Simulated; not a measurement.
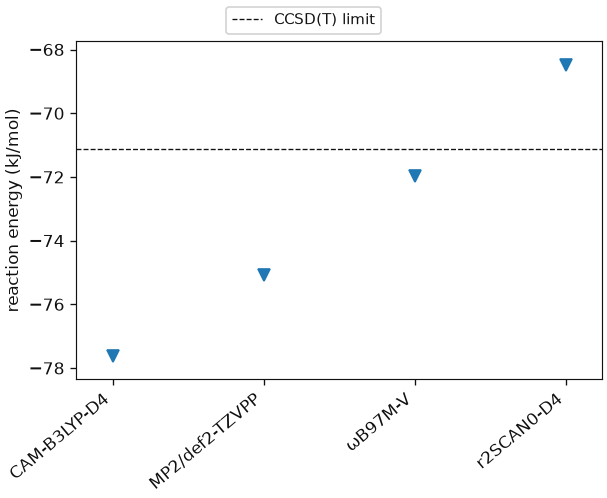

Electronic reaction energy of CH₇ClGeSi ([CH3][GeH]([SiH3])[Cl]) + BH₂O₂Cl (OB(O)Cl) → BSiH₄O₂Cl (OB(Cl)O[SiH3]) + CH₅ClGe ([CH3][GeH2][Cl]) (SMILES in brackets) at several levels (functionals in def2-TZVPP unless a basis is named), isolated molecules at PBE0-D4 triple-zeta geometries, minima by their frequencies, no zero-point or thermal terms. The line is frozen-core CCSD(T) at the basis limit (MP2 extrapolated from triple and quadruple zeta, plus CCSD(T) less MP2 in a smaller set). The distance of MP2/def2-TZVPP to the limit includes basis error.

What do zero-point energy and temperature add?

Answer. Zero-point change −4.6 kJ/mol; at 298.15 K and 1 bar the CCSD(T) limit plus thermal terms gives an enthalpy of reaction of −76.6 and a free energy of −76.6 kJ/mol (harmonic PBE0-D4 modes, ideal gas).

What range do the values span, the line included?

Answer. From −77.6 kJ/mol (CAM-B3LYP-D4) to −68.5 kJ/mol (r2SCAN0-D4).

Known limits of this run: no scalar relativity up to krypton; outer-core shells are correlated without core-valence functions, which makes the correlated values less sure; one conformer of each flexible molecule.
